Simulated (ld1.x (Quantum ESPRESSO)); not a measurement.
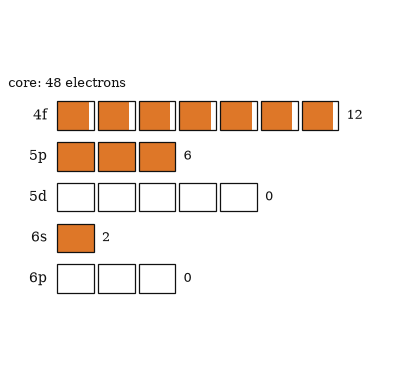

**Figure 1.** The valence shells of the reference configuration: a box for each of the 2l + 1 orbitals, shaded by the share of the shell that is filled, with the electron count at the right.

**Pseudopotential generation, with input and output: Er**

- system: erbium (Er, Z = 68), core [Kr] 4d10 5s2, reference valence 4f12 5p6 5d0 6s2 6p0, valence charge 20.
- method: PAW potential, PBE, scalar-relativistic, made with ld1.x (Quantum ESPRESSO) 7.5

## The input
```
 &input
   title='Er', zed=68., rel=1, dft='PBE', iswitch=3,
   config='[Xe] 4f12 5d0 6s2 6p0',
   nld=4, rlderiv=3.90, eminld=-4.0, emaxld=5.0, deld=0.02
 /
 &inputp
   pseudotype=3, lpaw=.true., tm=.true., lloc=-1, rcloc=3.50,
   nlcc=.true., new_core_ps=.true.,
   which_augfun='GAUSS', rmatch_augfun=0.85,
   file_pseudopw='Er.UPF', file_wfcaegen='ae.wfc', file_wfcncgen='nc.wfc', file_beta='beta', file_chi='chi', file_wfcusgen='us.wfc'
 /
8
6S  1  0   2.00   0.00  1.90  2.55  0.0
6S  1  0   0.00   0.10  1.90  2.55  0.0
5P  2  1   6.00   0.00  2.00  2.30  0.0
6P  3  1   0.00   0.00  2.00  2.30  0.0
5D  3  2   0.00   0.00  3.05  3.60  0.0
5D  3  2   0.00   0.70  3.05  3.60  0.0
4F  4  3  12.00   0.00  0.85  1.00  0.0
4F  4  3   0.00   0.20  0.85  1.00  0.0
 &test
   configts(1)='4f12 5p6 5d0 6s2 6p0'
 /
```

Launched with:
```bash
ld1.x < Er.in > Er.out
```

## Log
```
     Program LD1 v.7.5
     --------------------------- All-electron run ----------------------------

     Er
     scalar relativistic calculation

     atomic number is 68.00
     dft =PBE   lsd =0 sic =0 latt =0  beta=0.20 tr2=1.0E-14
     Exchange-correlation= PBE
                           (   1   4   3   4   0   0   0)
     mesh =1267 r(mesh) = 100.03222 a.u. xmin = -7.00 dx = 0.01250
     1 Ry =  13.60569312 eV, c = 137.03599908

     n l     nl                  e(Ry)          e(Ha)          e(eV)
     1 0     1S 1( 2.00)     -4217.1390     -2108.5695    -57377.0984
     2 0     2S 1( 2.00)      -708.4555      -354.2277     -9639.0275
     2 1     2P 1( 6.00)      -626.5417      -313.2708     -8524.5339
     3 0     3S 1( 2.00)      -158.7371       -79.3686     -2159.7284
     3 1     3P 1( 6.00)      -133.8243       -66.9122     -1820.7729
     4 0     4S 1( 2.00)       -31.3107       -15.6554      -426.0042
     4 1     4P 1( 6.00)       -23.1195       -11.5597      -314.5563
     3 2     3D 1(10.00)      -102.6649       -51.3324     -1396.8267
     5 0     5S 1( 2.00)        -3.8116        -1.9058       -51.8596
     5 1     5P 1( 6.00)        -1.9391        -0.9695       -26.3823
     4 2     4D 1(10.00)       -12.1529        -6.0764      -165.3484
     4 3     4F 1(12.00)        -0.2304        -0.1152        -3.1351
     5 2     5D 1( 0.00)        -0.0672        -0.0336        -0.9139
     6 0     6S 1( 2.00)        -0.2816        -0.1408        -3.8307
     6 1     6P 1( 0.00)        -0.0833        -0.0416        -1.1331

     final scf error:  7.5E-15 reached in  36 iterations

     Etot =  -26172.745710 Ry,  -13086.372855 Ha, -356098.346315 eV

     Ekin =   28379.594836 Ry,   14189.797418 Ha,  386124.058287 eV
     Encl =  -64237.700355 Ry,  -32118.850178 Ha, -873998.437961 eV
     Eh   =   10240.621545 Ry,    5120.310772 Ha,  139330.754124 eV
     Exc  =    -555.261735 Ry,    -277.630867 Ha,   -7554.720765 eV

     normalization and overlap integrals

     s(1S/1S) =  1.000000  <r> =   0.0204  <r2> =    0.0006  r(max) =   0.0128
     s(2S/2S) =  1.000000  <r> =   0.0865  <r2> =    0.0088  r(max) =   0.0728
     s(2P/2P) =  1.000000  <r> =   0.0767  <r2> =    0.0072  r(max) =   0.0596
     s(3S/3S) =  1.000000  <r> =   0.2253  <r2> =    0.0580  r(max) =   0.2081
     s(3P/3P) =  1.000000  <r> =   0.2245  <r2> =    0.0584  r(max) =   0.2030
     s(4S/4S) =  1.000000  <r> =   0.5081  <r2> =    0.2915  r(max) =   0.4750
     s(4P/4P) =  1.000000  <r> =   0.5390  <r2> =    0.3307  r(max) =   0.4931
     s(3D/3D) =  1.000000  <r> =   0.2038  <r2> =    0.0487  r(max) =   0.1662
     s(5S/5S) =  1.000000  <r> =   1.2532  <r2> =    1.7706  r(max) =   1.1113
     s(5P/5P) =  1.000000  <r> =   1.4970  <r2> =    2.5602  r(max) =   1.2751
     s(4D/4D) =  1.000000  <r> =   0.5837  <r2> =    0.3958  r(max) =   0.5120
     s(4F/4F) =  1.000000  <r> =   0.8327  <r2> =    0.9773  r(max) =   0.5120
     s(5D/5D) =  1.000000  <r> =   3.6848  <r2> =   17.9426  r(max) =   2.1022
     s(6S/6S) =  1.000000  <r> =   4.0183  <r2> =   18.4506  r(max) =   3.3804
     s(6P/6P) =  1.000000  <r> =   5.8984  <r2> =   40.3831  r(max) =   4.7374

     ------------------------ End of All-electron run ------------------------

     --------------------- Generating PAW atomic setup --------------------

      Generating local potential from pseudized AE potential:
      Matching radius rcloc =   3.5000

      Local pseudo, rcloc= 3.510 Estimated cut-off energy=     1.92 Ry

      Computing core charge for nlcc:

       r > 0.68 : true rho core
      Core charge pseudized with two Bessel functions
      Integrated core pseudo-charge :  29.28
      Wfc-us  6S rcutus= 2.536  Estimated cut-off energy=    18.40 Ry
      Wfc-us  6S rcutus= 2.536  Estimated cut-off energy=    18.77 Ry
      Wfc-us  5P rcutus= 2.294  Estimated cut-off energy=    16.07 Ry
      Wfc-us  6P rcutus= 2.294  Estimated cut-off energy=    29.33 Ry
      Wfc-us  5D rcutus= 3.598  Estimated cut-off energy=     8.76 Ry
      Wfc-us  5D rcutus= 3.598  Estimated cut-off energy=    16.21 Ry
      Wfc-us  4F rcutus= 1.006  Estimated cut-off energy=   155.67 Ry
      Wfc-us  4F rcutus= 1.006  Estimated cut-off energy=   158.58 Ry

     Required augmentation: GAUSS   radius:    0.850000
     Message from routine us2paw:
     GAUSS augmentation functions are ususally harder than BESSEL; use BESSEL instead unless you have discontinuity in local potential

     Estimated PAW energy = -822.583114 Ryd

     The PAW screened D coefficients
    -0.95836    -1.22546     0.00000     0.00000     0.00000     0.00000
     0.00000     0.00000
    -1.22546    -1.56152     0.00000     0.00000     0.00000     0.00000
     0.00000     0.00000
     0.00000     0.00000    -2.73711    -0.61153     0.00000     0.00000
     0.00000     0.00000
     0.00000     0.00000    -0.61153    -0.30670     0.00000     0.00000
     0.00000     0.00000
     0.00000     0.00000     0.00000     0.00000    -0.23676    -0.26683
     0.00000     0.00000
     0.00000     0.00000     0.00000     0.00000    -0.26683    -0.97815
     0.00000     0.00000
     0.00000     0.00000     0.00000     0.00000     0.00000     0.00000
   -12.38461    -6.84411
     0.00000     0.00000     0.00000     0.00000     0.00000     0.00000
    -6.84411    -3.91546

     The PAW descreened D coefficients (US)
    -4.44567    -5.35455     0.00000     0.00000     0.00000     0.00000
     0.00000     0.00000
    -5.35455    -6.45973     0.00000     0.00000     0.00000     0.00000
     0.00000     0.00000
     0.00000     0.00000    -1.48926    -1.61624     0.00000     0.00000
     0.00000     0.00000
     0.00000     0.00000    -1.61624    -0.88558     0.00000     0.00000
     0.00000     0.00000
     0.00000     0.00000     0.00000     0.00000     3.44391    -0.59543
     0.00000     0.00000
     0.00000     0.00000     0.00000     0.00000    -0.59543    -5.89627
     0.00000     0.00000
     0.00000     0.00000     0.00000     0.00000     0.00000     0.00000
   -11.12994    -6.10267
     0.00000     0.00000     0.00000     0.00000     0.00000     0.00000
    -6.10267    -3.47683

     ------------------- End of pseudopotential generation -------------------

     --------------------------- All-electron run ----------------------------

     Er
     scalar relativistic calculation

     atomic number is 68.00
     dft = SLA  PW   PBX  PBC   lsd =0 sic =0 latt =0  beta=0.20 tr2=1.0E-14
     Exchange-correlation=  SLA  PW   PBX  PBC
                           (   1   4   3   4   0   0   0)
     mesh =1267 r(mesh) = 100.03222 a.u. xmin = -7.00 dx = 0.01250
     1 Ry =  13.60569312 eV, c = 137.03599908

     n l     nl                  e(Ry)          e(Ha)          e(eV)
     1 0     1S 1( 2.00)     -4217.1390     -2108.5695    -57377.0984
     2 0     2S 1( 2.00)      -708.4555      -354.2277     -9639.0275
     2 1     2P 1( 6.00)      -626.5417      -313.2708     -8524.5339
     3 0     3S 1( 2.00)      -158.7371       -79.3686     -2159.7284
     3 1     3P 1( 6.00)      -133.8243       -66.9122     -1820.7729
     4 0     4S 1( 2.00)       -31.3107       -15.6554      -426.0042
     4 1     4P 1( 6.00)       -23.1195       -11.5597      -314.5563
     3 2     3D 1(10.00)      -102.6649       -51.3324     -1396.8267
     5 0     5S 1( 2.00)        -3.8116        -1.9058       -51.8596
     5 1     5P 1( 6.00)        -1.9391        -0.9695       -26.3823
     4 2     4D 1(10.00)       -12.1529        -6.0764      -165.3484
     4 3     4F 1(12.00)        -0.2304        -0.1152        -3.1351
     5 2     5D 1( 0.00)        -0.0672        -0.0336        -0.9139
     6 0     6S 1( 2.00)        -0.2816        -0.1408        -3.8307
     6 1     6P 1( 0.00)        -0.0833        -0.0416        -1.1331

     final scf error:  7.5E-15 reached in  36 iterations

     Etot =  -26172.745710 Ry,  -13086.372855 Ha, -356098.346315 eV

     Ekin =   28379.594836 Ry,   14189.797418 Ha,  386124.058287 eV
     Encl =  -64237.700355 Ry,  -32118.850178 Ha, -873998.437961 eV
     Eh   =   10240.621545 Ry,    5120.310772 Ha,  139330.754124 eV
     Exc  =    -555.261735 Ry,    -277.630867 Ha,   -7554.720765 eV

     normalization and overlap integrals

     s(1S/1S) =  1.000000  <r> =   0.0204  <r2> =    0.0006  r(max) =   0.0128
     s(2S/2S) =  1.000000  <r> =   0.0865  <r2> =    0.0088  r(max) =   0.0728
     s(2P/2P) =  1.000000  <r> =   0.0767  <r2> =    0.0072  r(max) =   0.0596
     s(3S/3S) =  1.000000  <r> =   0.2253  <r2> =    0.0580  r(max) =   0.2081
     s(3P/3P) =  1.000000  <r> =   0.2245  <r2> =    0.0584  r(max) =   0.2030
     s(4S/4S) =  1.000000  <r> =   0.5081  <r2> =    0.2915  r(max) =   0.4750
     s(4P/4P) =  1.000000  <r> =   0.5390  <r2> =    0.3307  r(max) =   0.4931
     s(3D/3D) =  1.000000  <r> =   0.2038  <r2> =    0.0487  r(max) =   0.1662
     s(5S/5S) =  1.000000  <r> =   1.2532  <r2> =    1.7706  r(max) =   1.1113
     s(5P/5P) =  1.000000  <r> =   1.4970  <r2> =    2.5602  r(max) =   1.2751
     s(4D/4D) =  1.000000  <r> =   0.5837  <r2> =    0.3958  r(max) =   0.5120
     s(4F/4F) =  1.000000  <r> =   0.8327  <r2> =    0.9773  r(max) =   0.5120
     s(5D/5D) =  1.000000  <r> =   3.6848  <r2> =   17.9426  r(max) =   2.1022
     s(6S/6S) =  1.000000  <r> =   4.0183  <r2> =   18.4506  r(max) =   3.3804
     s(6P/6P) =  1.000000  <r> =   5.8984  <r2> =   40.3831  r(max) =   4.7374

     ------------------------ End of All-electron run ------------------------

     Computing logarithmic derivative in   3.90306

       Warning: n=1, l=0 expected 0 nodes, found 1
       Setting wfc to zero for this iteration
       (This warning will only be printed once per wavefunction)

       Zero norm: self consistency problem; state:  4 (l=  0, j=0.0)

       Warning: n=4, l=3 expected 0 nodes, found 1
       Setting wfc to zero for this iteration
       (This warning will only be printed once per wavefunction)

       Zero norm: self consistency problem; state:  1 (l=  3, j=0.0)

       Warning: n=2, l=1 expected 0 nodes, found 1
       Setting wfc to zero for this iteration
       (This warning will only be printed once per wavefunction)

       Zero norm: self consistency problem; state:  4 (l=  0, j=0.0)
       Zero norm: self consistency problem; state:  1 (l=  3, j=0.0)
       Zero norm: self consistency problem; state:  4 (l=  0, j=0.0)
       Zero norm: self consistency problem; state:  1 (l=  3, j=0.0)
       Zero norm: self consistency problem; state:  2 (l=  1, j=0.0)
       Zero norm: self consistency problem; state:  4 (l=  0, j=0.0)
       Zero norm: self consistency problem; state:  2 (l=  1, j=0.0)

 %%%%%%%%%%%%%%%%%%%%%%%%%%%%%%%%%%%%%%%%%%%%%%%%%%%%%%%%%%%%%%%%%%%%%%%%%%%%%%
     Error in routine new_paw_hamiltonian (1):
     negative rho
 %%%%%%%%%%%%%%%%%%%%%%%%%%%%%%%%%%%%%%%%%%%%%%%%%%%%%%%%%%%%%%%%%%%%%%%%%%%%%%

     stopping ...
```

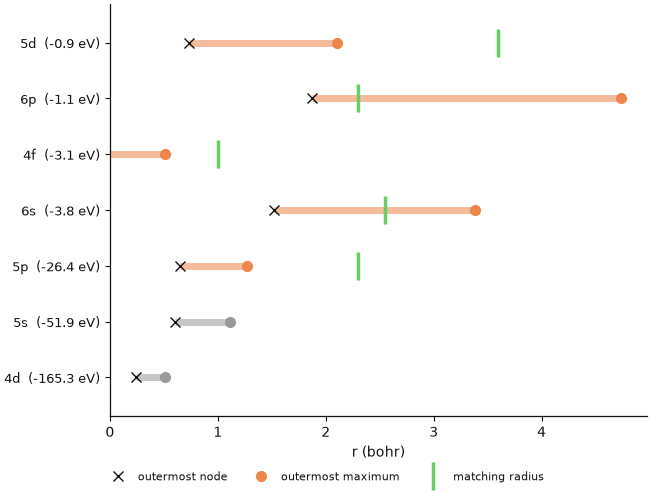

**Figure 2.** Outer shells of the all-electron reference atom: each bar runs from the outermost node (or the nucleus) to the outermost maximum of u(r); the tick is the radius chosen for the pseudo-wave. Shells without a tick have no pseudo-wave of their own. Levels, nodes and maxima are from ld1.x, scalar-relativistic.

- Radii against the shells: 5p: 2.30 bohr, outside the maximum; 6s: 2.55 bohr, between node and maximum; 4f: 1.00 bohr, outside the maximum; 6p: 2.30 bohr, between node and maximum; 5d: 3.60 bohr, outside the maximum.

## Outcome

- outcome: ended with an error
- hardware: 1 CPU thread, shared host
- wall time: 0.71 s

## Diagnosis

The generator stopped with the message “new_paw_hamiltonian: negative rho”. In words: the spherical valence density built from the smooth waves and the augmentation charge turned negative at some radius.
